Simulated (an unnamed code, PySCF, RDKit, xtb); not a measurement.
**Solving C2H6BLi, step by step**

Only the formula C2H6BLi is given. Aim: find the structure of lowest free energy at 298.15 K, then its properties.

The funnel: GFN2-xTB relaxations, single points with a density functional, relaxations at BLYP-D3(BJ)/def2-SVP, harmonic vibrations, and a last energy at a higher level. All values are calculated.

4 further runs of the same task are left out: 4 set aside as unsound or not needed.

### Step 1. Candidates

All bonding patterns within simple valence rules are listed by program: one Lewis structure each, at most two rings and one unusual centre or charged pair. O–O, O–halogen and N–halogen bonds and N–N–N chains are not drawn. That gives 18 candidates.

c002 [Li][B](C)C; c021 [LiH-][B+]CC; c043 [Li][CH+][BH2-]C; c112 [BH2][Li-][CH+]C; c114 [Li][BH]CC; c144 B[CH+][Li-][CH3]; c269 [Li][C@H](B)C; c457 [Li][C+]([BH3-])C; c479 [Li][BH2-][CH+]C; c487 [Li][CH2]BC; c496 [CH2+][Li-][BH]C; c510 [CH3][Li-][B+]C; c562 B[CH2][Li-][CH2+]; c688 [Li][CH2][CH+][BH3-]; c773 [Li][CH2]CB; c800 [Li][CH2][BH2-][CH2+]; c843 [BH+][Li-][CH2]C; c877 [Li][B@H-]([CH2+])C.

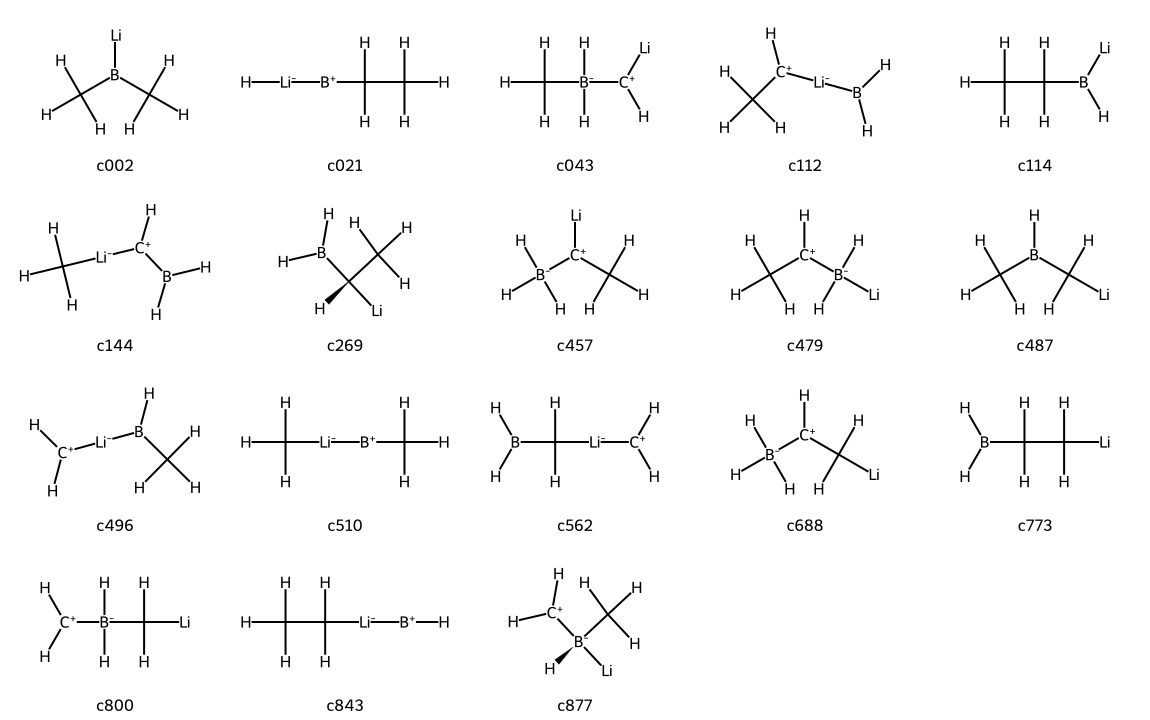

Structural formulas of the candidates.

Candidates are built by distance geometry, with a force field where one applies, in up to four conformers (letters a to d). 6 starts with atoms placed at random are added, to find patterns that the rules miss.

### Step 2. Search with GFN2-xTB

All 35 starts are relaxed the same way. One of them, c296 (atoms placed at random), in full:

Input file start.xyz:

```xyz
10
c296
C      1.148300    -0.895020     1.684500
C     -0.493340    -1.012990     0.440270
B      1.300640    -1.298400    -1.612470
Li    -0.640910     0.830500    -0.900780
H      0.615700    -0.823650     0.357220
H      0.236190    -0.289670    -0.519830
H      0.975200     0.038970    -1.950000
H      0.599660     1.279970    -0.042660
H     -0.942500    -0.838450    -1.988300
H      1.534420    -0.053340    -1.008250
```

Command:

```
$ xtb start.xyz --gfn 2 --opt
```

Output, shortened:

```text
* xtb version 6.7.1
[...]
          :  # basis functions                  22          :
[...]
          :  # electrons                        18          :
[...]
          :  Hamiltonian                  GFN2-xTB          :
[...]
          :  net charge                          0          :
          :  unpaired electrons                  0          :
[...]
   *** convergence criteria satisfied after 34 iterations ***
[...]
   *** GEOMETRY OPTIMIZATION CONVERGED AFTER 113 ITERATIONS ***
[...]
   *** convergence criteria satisfied after 3 iterations ***
[...]
         ::                     SUMMARY                     ::
         :::::::::::::::::::::::::::::::::::::::::::::::::::::
         :: total energy              -8.818405746661 Eh    ::
         :: gradient norm              0.000495019968 Eh/a0 ::
         :: HOMO-LUMO gap              2.035252822038 eV    ::
         ::.................................................::
         :: SCC energy                -8.969972766771 Eh    ::
         :: -> isotropic ES            0.031983402083 Eh    ::
         :: -> anisotropic ES          0.004402669786 Eh    ::
         :: -> anisotropic XC         -0.008854246823 Eh    ::
         :: -> dispersion             -0.004260815588 Eh    ::
         :: repulsion energy           0.151567020110 Eh    ::
         :: add. restraining           0.000000000000 Eh    ::
         :: total charge               0.000000000000 e     ::
         :::::::::::::::::::::::::::::::::::::::::::::::::::::
[...]
         9        2.0000           -0.3820974             -10.3974 (HOMO)
        10                         -0.3073033              -8.3621 (LUMO)
[...]
          | TOTAL ENERGY               -8.818405746661 Eh   |
          | GRADIENT NORM               0.000495019968 Eh/α |
          | HOMO-LUMO GAP               2.035252822038 eV   |
           -------------------------------------------------
[...]
```

### Step 3. The minima found

35 of the 35 relaxations converged; 17 ended on a minimum already found. 18 distinct structures remain:

| label | start | SMILES after | spin | energy (kcal/mol) | note |
| --- | --- | --- | --- | --- | --- |
| c296 | random | [BH2]1[LiH]2[CH2][CH]12 ‡ | singlet | 0.0 |  |
| c348 | random | [LiH]1[BH2][CH][CH2]1 ‡ | singlet | 0.2 |  |
| c688c | drawn | [H]1[Li]2[CH2][CH][BH2]12 ‡ | singlet | 5.7 | bonds changed |
| c688b | drawn | [CH2][CH]1[Li]2[H][BH2]21 ‡ | singlet | 6.3 | bonds changed |
| c562a | drawn | [H]1[Li]2[CH2]3[CH2][BH]123 ‡ | singlet | 8.6 | bonds changed |
| c800b | drawn | [Li]1[BH2]2[CH2][CH2]12 ‡ | singlet | 8.8 | bonds changed |
| c457a | drawn | [CH3][CH]1[Li][BH2]1 ‡ | singlet | 9.8 | bonds changed |
| c269a | drawn | [CH3][CH]1[Li][BH2]1 ‡ | singlet | 10.2 | bonds changed |
| c877a | drawn | [CH3][BH]1[Li][CH2]1 ‡ | singlet | 10.4 | bonds changed |
| c028 | random | [H]1[CH2][CH]2[BH][LiH]12 ‡ | singlet | 12.0 |  |
| c800a | drawn | [Li]1[CH2]2[BH2][CH2]12 ‡ | singlet | 21.2 | bonds changed |
| c773b | drawn | [Li]1[CH2]2[BH2][CH2]12 ‡ | singlet | 24.2 | bonds changed |
| c873 | random | [H]1[LiH][CH][CH][BH2]1 ‡ | singlet | 32.4 |  |
| c114a | drawn | [Li]1[BH][CH2][CH3]1 ‡ | singlet | 33.8 | bonds changed |
| c002a | drawn | [Li][B](C)C | singlet | 36.4 |  |
| c843a | drawn | [Li][BH]CC | singlet | 37.6 | bonds changed |
| c021a | drawn | [H]1[LiH]2[H][CH]1[CH2][B]2 ‡ | singlet | 59.6 | bonds changed |
| c510a | drawn | [BH][CH2][Li][CH3] ‡ | singlet | 62.3 | bonds changed |

‡ marks the bonded skeleton alone, with all bonds drawn single: no Lewis structure was assigned that passes a check against the bond lengths.

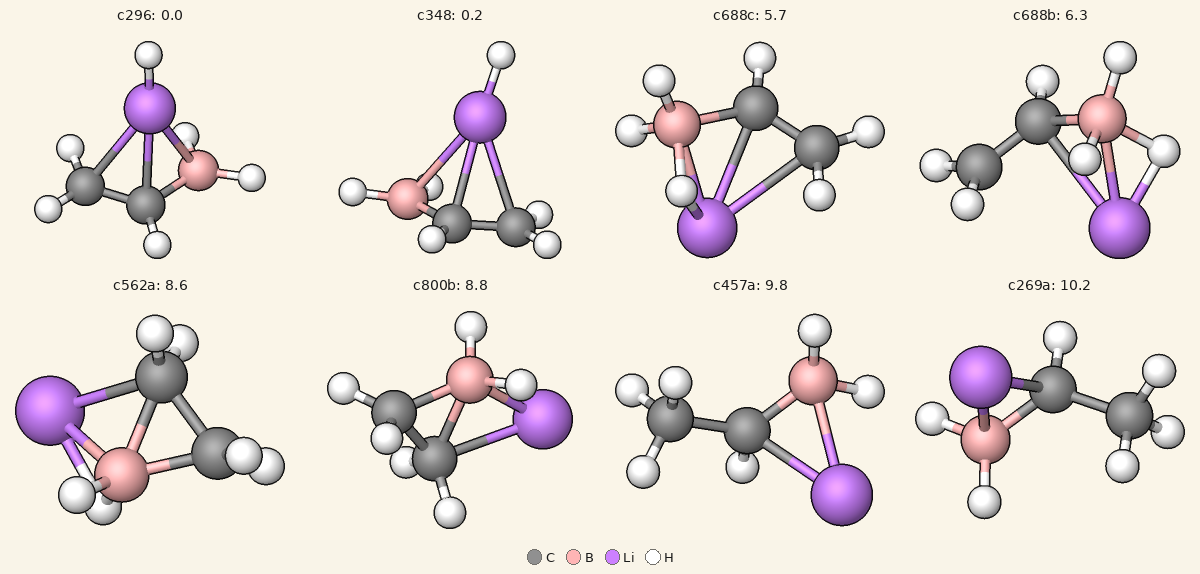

The 8 lowest minima that did not fall apart, with their GFN2-xTB energies in kcal/mol.

### Step 4. Single points on the low minima

A choice of the minima (the low ones first, few conformers of a pattern, up to a cap) and the lowest that fell apart get a single point at r2SCAN-D4/def2-SVP on the tight-binding geometry, and one at HF/STO-3G for comparison. The lowest singlets are also tried as triplets at the same geometry (label ending in t). The first, c296:

Input file input.yaml:

```yaml
crystal:
  periodic: [false, false, false]
  atoms:
    - {symbol: C, position_ang: [0.994566, -0.958749, -0.559784]}
    - {symbol: C, position_ang: [0.050565, -1.191615, 0.354263]}
    - {symbol: B, position_ang: [0.683231, -0.338329, -1.931308]}
    - {symbol: Li, position_ang: [0.234531, 1.082520, -0.105936]}
    - {symbol: H, position_ang: [0.261955, -1.592726, 1.334359]}
    - {symbol: H, position_ang: [-0.993549, -1.022140, 0.132529]}
    - {symbol: H, position_ang: [1.537557, 0.139188, -2.571093]}
    - {symbol: H, position_ang: [-0.036381, 2.343584, 0.423008]}
    - {symbol: H, position_ang: [-0.416676, -0.331191, -2.329579]}
    - {symbol: H, position_ang: [2.017561, -1.192622, -0.286757]}
basis:
  gaussian:
    orbitals: def2-SVP
magnetization:
  spin_polarized: false
hamiltonian:
  xc: r2scan
  dispersion: d4
scf:
  lower_state_search: off
```

Command:

```
$ dft run input.yaml --threads 1 --pin off --max-ram 2610MiB --events-out events.jsonl --progress --plain --runs-dir runs
```

Output, shortened:

```text
Warning: RAYON_NUM_THREADS=1 ignored (pool sized by the plan → 1); use --threads N
Functional definition: r2SCAN
  name "r2SCAN"
[...]
954 factors; their error is unknown
[...]
mean field -3045.39903256 eV, -111.9163502010 hartree, gradient 2.9e-6 eV, S^2 0.000000; 0 other end points of the search recorded, 0 dependent functions left out
reference -3045.39905821 eV, -111.9163511435 hartree; 13, 13 occupied and 68, 68 virtual orbitals, 954 factors
Total energy: -3045.43387461 eV, -111.9176306229 hartree
Checks for a lower state left out: stability, starts, cluster_reference, orbital_swaps, neighbouring_geometries, increment
```

Wall time 5.7 s (1 thread of Intel Xeon at 2.50GHz (Skylake/Cascade Lake), shared host).

Relative energies in kcal/mol, each column from its lowest structure that stays in one piece:

| label | SMILES | spin | GFN2-xTB | HF/STO-3G | r2SCAN-D4/def2-SVP |
| --- | --- | --- | --- | --- | --- |
| c877a | [CH3][BH]1[Li][CH2]1 ‡ | singlet | 10.4 | 0.0 | 0.0 |
| c800b | [Li]1[BH2]2[CH2][CH2]12 ‡ | singlet | 8.8 | 9.2 | 0.1 |
| c562a | [H]1[Li]2[CH2]3[CH2][BH]123 ‡ | singlet | 8.6 | 9.8 | 0.8 |
| c688c | [H]1[Li]2[CH2][CH][BH2]12 ‡ | singlet | 5.7 | 14.9 | 4.2 |
| c688b | [CH2][CH]1[Li]2[H][BH2]21 ‡ | singlet | 6.3 | 14.3 | 4.5 |
| c457a | [CH3][CH]1[Li][BH2]1 ‡ | singlet | 9.8 | 9.2 | 7.9 |
| c269a | [CH3][CH]1[Li][BH2]1 ‡ | singlet | 10.2 | 12.1 | 11.7 |
| c800a | [Li]1[CH2]2[BH2][CH2]12 ‡ | singlet | 21.2 | 28.7 | 17.1 |
| c773b | [Li]1[CH2]2[BH2][CH2]12 ‡ | singlet | 24.2 | 30.1 | 24.0 |
| c002a | [Li][B](C)C | singlet | 36.4 | 10.0 | 35.0 |
| c114a | [Li]1[BH][CH2][CH3]1 ‡ | singlet | 33.8 | 27.0 | 50.1 |
| c843a | [Li][BH]CC | singlet | 37.6 | 30.2 | 53.2 |
| c348 | [LiH]1[BH2][CH][CH2]1 ‡ | singlet | 0.2 | 34.8 | 65.0 |
| c296 | [BH2]1[LiH]2[CH2][CH]12 ‡ | singlet | 0.0 | 38.4 | 68.2 |
| c028 | [H]1[CH2][CH]2[BH][LiH]12 ‡ | singlet | 12.0 | 49.9 | 73.3 |
| c877at | [CH3][BH]1[Li][CH2]1 ‡ | triplet | – | – | 74.3 |
| c800bt | [Li]1[BH2]2[CH2][CH2]12 ‡ | triplet | – | – | 96.6 |
| c562at | [H]1[Li]2[CH2]3[CH2][BH]123 ‡ | triplet | – | – | 97.1 |
| c873 | [H]1[LiH][CH][CH][BH2]1 ‡ | singlet | 32.4 | 102.8 | 108.2 |

‡ marks the bonded skeleton alone, with all bonds drawn single: no Lewis structure was assigned that passes a check against the bond lengths.

### Step 5. Relaxing the best candidates

6 candidates are relaxed at BLYP-D3(BJ)/def2-SVP (chosen among the lowest in one piece). The first, c877a:

Input file input.yaml:

```yaml
crystal:
  periodic: [false, false, false]
  atoms:
    - symbol: C
      position_ang: [-1.945331, 0.439622, 1.346027]
    - symbol: C
      position_ang: [0.059112, -1.145120, 0.565755]
    - symbol: B
      position_ang: [-0.928053, -0.572395, 1.700464]
    - symbol: Li
      position_ang: [-2.513602, -1.145090, 0.282417]
    - symbol: H
      position_ang: [-0.810225, -0.996166, 2.801524]
    - symbol: H
      position_ang: [-2.521640, 0.960889, 2.102125]
    - symbol: H
      position_ang: [-1.816560, 1.059729, 0.451410]
    - symbol: H
      position_ang: [1.097340, -0.897416, 0.782575]
    - symbol: H
      position_ang: [-0.159183, -0.741607, -0.432461]
    - symbol: H
      position_ang: [0.022100, -2.238834, 0.507371]
basis:
  gaussian:
    orbitals: def2-SVP
magnetization:
  spin_polarized: false
hamiltonian:
  xc: {name: BLYP}
  dispersion: d3bj
scf:
  lower_state_search: off
relax:
  f_tol: 0.003
```

Command:

```
$ dft run input.yaml --threads 1 --pin off --max-ram 2610MiB --events-out events.jsonl --progress --plain --runs-dir runs
```

Output, shortened:

```text
Warning: RAYON_NUM_THREADS=1 ignored (pool sized by the plan → 1); use --threads N
[...]
Functional definition: BLYP
  name "BLYP"
[...]
954 factors; their error is unknown
[...]
mean field -3048.33727112 eV, -112.0243284763 hartree, gradient 2.3e-6 eV, S^2 0.000000; 0 other end points of the search recorded, 0 dependent functions left out
[...]
reference -3048.33766500 eV, -112.0243429511 hartree; 13, 13 occupied and 68, 68 virtual orbitals, 954 factors
[...]
Atom 6 at    -2.034139     1.015943     0.467358 Å, force     0.000561     0.000745    -0.000665 eV/Å
Atom 7 at     1.023693    -0.869270     0.703006 Å, force    -0.000486     0.000303     0.000186 eV/Å
Atom 8 at    -0.223718    -0.952793    -0.511520 Å, force     0.001026    -0.000213     0.000087 eV/Å
Atom 9 at     0.040549    -2.334209     0.620034 Å, force     0.000023     0.000916     0.000086 eV/Å
Dipole moment:    -0.270881    -0.406211    -0.979869 e Å
Checks for a lower state left out: stability, starts, cluster_reference, orbital_swaps, neighbouring_geometries, increment
```

It took 35 s on 1 thread of Intel Xeon at 2.50GHz (Skylake/Cascade Lake), shared host.

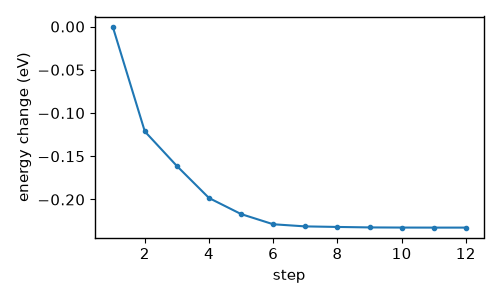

Energy along the run, all evaluated steps.

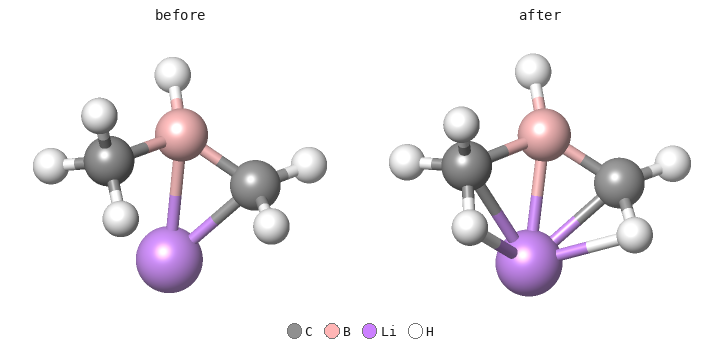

Before and after, at one scale.

After the run. Bond lengths: C1–B3 1.475 Å, C2–B3 1.638 Å, C1–Li4 1.990 Å, B3–Li4 2.132 Å, B3–H5 1.221 Å, C1–H6 1.101 Å, C1–H7 1.123 Å, C2–H8 1.111 Å, C2–H9 1.129 Å, C2–H10 1.113 Å. Some angles: C1–B3–C2 122.6°, C1–B3–Li4 63.9°, C2–B3–Li4 69.4°, B3–C1–Li4 74.3°, C1–Li4–B3 41.8°, C1–B3–H5 122.6°, C2–B3–H5 114.7°, Li4–B3–H5 141.5°, B3–C1–H6 124.5°, B3–C1–H7 122.8°.

### Step 6. After refinement

| label | spin | r2SCAN-D4/def2-SVP (kcal/mol) | BLYP-D3(BJ)/def2-SVP, relaxed (kcal/mol) | time | note |
| --- | --- | --- | --- | --- | --- |
| c688c | singlet | 4.2 | 0.0 | 43 s | rearranged to [H]1[BH]23[H][Li]124[CH2][CH]34 ‡ |
| c688b | singlet | 4.5 | 0.0 | 36 s | same minimum as c688c |
| c877a | singlet | 0.0 | 0.3 | 35 s | rearranged to [H]1[CH]2[BH]3[CH2]4[H][Li]1324 ‡ |
| c457a | singlet | 7.9 | 6.3 | 47 s | rearranged to [CH3][C]12[H][Li]13[H][BH]32 ‡ |
| c800b | singlet | 0.1 | 6.6 | 22 s | rearranged to [H]1[Li]23[H][B]124[CH2][CH2]34 ‡ |
| c562a | singlet | 0.8 | 6.6 | 40 s | same minimum as c800b |

‡ marks the bonded skeleton alone, with all bonds drawn single: no Lewis structure was assigned that passes a check against the bond lengths.

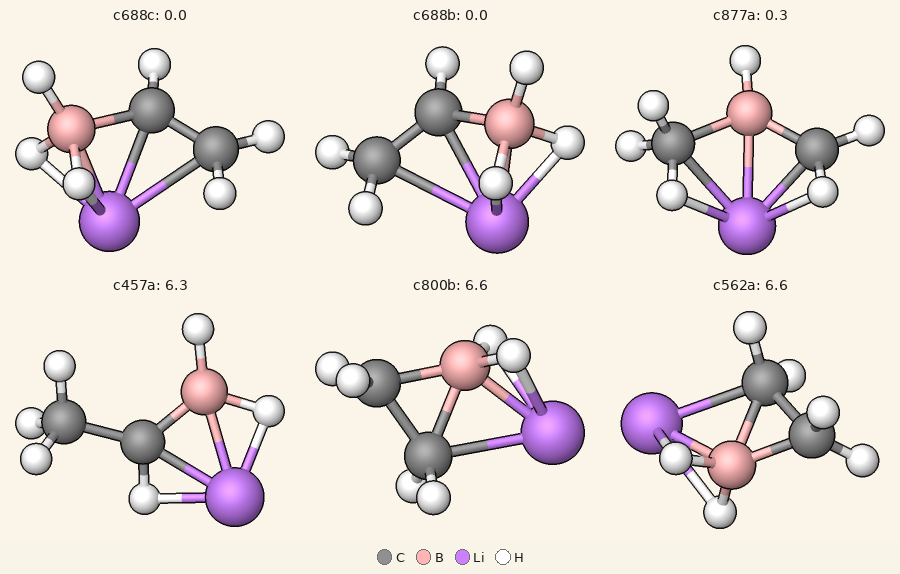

The relaxed structures, with energies at BLYP-D3(BJ)/def2-SVP in kcal/mol.

### Step 7. Harmonic analysis of the finalists

The lowest few in one piece go on as finalists. Harmonic vibrations at BLYP-D3(BJ)/def2-SVP test each finalist and give the zero-point energy and the thermal terms. The first, c688c:

Input file input.yaml:

```yaml
crystal:
  periodic: [false, false, false]
  atoms:
    - symbol: C
      position_ang: [0.902791, -0.998223, 1.471369]
    - symbol: C
      position_ang: [1.666688, -0.415729, 0.505696]
    - symbol: B
      position_ang: [1.187135, 0.016532, -0.981848]
    - symbol: Li
      position_ang: [0.623991, -1.863560, -0.690685]
    - symbol: H
      position_ang: [-0.199551, -1.074027, 1.356659]
    - symbol: H
      position_ang: [1.297377, -1.344095, 2.441696]
    - symbol: H
      position_ang: [2.745557, -0.319801, 0.741914]
    - symbol: H
      position_ang: [-0.056445, -0.201908, -1.075593]
    - symbol: H
      position_ang: [1.717958, -0.824495, -1.775988]
    - symbol: H
      position_ang: [1.493942, 1.139601, -1.344619]
basis:
  gaussian: {orbitals: def2-SVP}
hamiltonian: {xc: {name: BLYP}, dispersion: d3bj}
scf: {lower_state_search: "off"}
phonons: {}
```

Command:

```
$ dft run input.yaml --threads 1 --pin off --max-ram 2610MiB --events-out events.jsonl --progress --plain --runs-dir runs
```

Output, shortened:

```text
Warning: RAYON_NUM_THREADS=1 ignored (pool sized by the plan → 1); use --threads N
[... 2 set-up lines as earlier in the session ...]
[...]
954 factors; their error is unknown
[...]
mean field -3048.58255895 eV, -112.0333426378 hartree, gradient 2.0e-6 eV, S^2 0.000000; 0 other end points of the search recorded, 0 dependent functions left out
[...]
reference -3048.58294013 eV, -112.0333566459 hartree; 13, 13 occupied and 68, 68 virtual orbitals, 954 factors
[...]
Atom 9 at     1.493942     1.139601    -1.344619 Å, force     0.000021    -0.000283    -0.000255 eV/Å
Dipole moment:    -0.213586    -0.992177     0.143866 e Å
Vibrations: 204.45 329.22 411.62 440.63 512.75 613.33 757.10 842.29 884.54 888.28 1028.65 1043.96 1117.04 1164.51 1203.01 1240.90 1376.30 1566.53 2113.88 2162.56 2486.30 2972.47 3011.52 3087.22 cm⁻¹, zero-point energy 1.950213 eV
Checks for a lower state left out: stability, starts, cluster_reference, orbital_swaps, neighbouring_geometries, increment
```

Wall time 2.7 min (1 thread of Intel Xeon at 2.50GHz (Skylake/Cascade Lake), shared host).

### Step 8. Zero-point energy and free-energy terms

At 298.15 K and 1 atm, ideal gas, rigid rotor and harmonic oscillator:

| label | SMILES | spin | point group | lowest mode (cm⁻¹) | zero-point (kcal/mol) | G − E (kcal/mol) |
| --- | --- | --- | --- | --- | --- | --- |
| c688c | [H]1[BH]23[H][Li]124[CH2][CH]34 ‡ | singlet | C1 | 204 | 45.0 | 28.0 |
| c877a | [H]1[CH]2[BH]3[CH2]4[H][Li]1324 ‡ | singlet | C1 | 174 | 45.8 | 28.6 |
| c457a | [CH3][C]12[H][Li]13[H][BH]32 ‡ | singlet | C1 | 78 | 46.2 | 28.6 |
| c800b | [H]1[Li]23[H][B]124[CH2][CH2]34 ‡ | singlet | Cs | 137 | 46.1 | 29.5 |

Chiral structures get −RT ln 2 for their mirror image.

‡ marks the bonded skeleton alone, with all bonds drawn single: no Lewis structure was assigned that passes a check against the bond lengths.

### Step 9. Last filter: a higher level

Each finalist gets a single point at CCSD(T)/def2-TZVP.

c688c, CCSD(T)/def2-TZVP:

Input file input.yaml:

```yaml
crystal:
  periodic: [false, false, false]
  atoms:
    - {symbol: C, position_ang: [0.902791, -0.998223, 1.471369]}
    - {symbol: C, position_ang: [1.666688, -0.415729, 0.505696]}
    - {symbol: B, position_ang: [1.187135, 0.016532, -0.981848]}
    - {symbol: Li, position_ang: [0.623991, -1.863560, -0.690685]}
    - {symbol: H, position_ang: [-0.199551, -1.074027, 1.356659]}
    - {symbol: H, position_ang: [1.297377, -1.344095, 2.441696]}
    - {symbol: H, position_ang: [2.745557, -0.319801, 0.741914]}
    - {symbol: H, position_ang: [-0.056445, -0.201908, -1.075593]}
    - {symbol: H, position_ang: [1.717958, -0.824495, -1.775988]}
    - {symbol: H, position_ang: [1.493942, 1.139601, -1.344619]}
basis:
  gaussian: {orbitals: def2-TZVP}
total_charge: 0
correlation: {method: ccsd_t, frozen_orbitals: {Li: 0, C: 1, B: 1, H: 0}}
```

Command:

```
$ dft run input.yaml --threads 1 --pin off --max-ram 2610MiB --events-out events.jsonl --progress --plain --runs-dir runs
```

Output, shortened:

```text
Warning: RAYON_NUM_THREADS=1 ignored (pool sized by the plan → 1); use --threads N
Functional definition: HF
  name "HF"
[...]
1038 factors; integrals over basis functions are off by at most 1.3e-3 eV
[...]
mean field -3030.93084522 eV, -111.3846541232 hartree, gradient 2.2e-6 eV, S^2 0.000000; 0 other end points of the search recorded, 0 dependent functions left out
3 core orbitals not correlated: weight in the atoms' cores, before any rotation towards them, 1.000 or more for the frozen orbitals, at most 0.000 for the correlated occupied ones
reference -3030.93084522 eV, -111.3846541232 hartree; 10, 10 occupied and 130, 130 virtual orbitals, 1038 factors
second order -13.48694909 eV of doubles, -0.00000000 eV of singles
cycle   1  -14.22952884 eV  change   -7.4e-1 eV  update   8.4e-2
[...]
cycle   9  -14.70015683 eV  change    8.6e-6 eV  update   1.5e-5
perturbative correction -0.58575281 eV, -0.0215260186 hartree
Total energy: -3046.21675486 eV, -111.9464009413 hartree
```

It took 42 s on 1 thread of Intel Xeon at 2.50GHz (Skylake/Cascade Lake), shared host; peak memory 0.97 GiB.

[end of part 1 of 2]
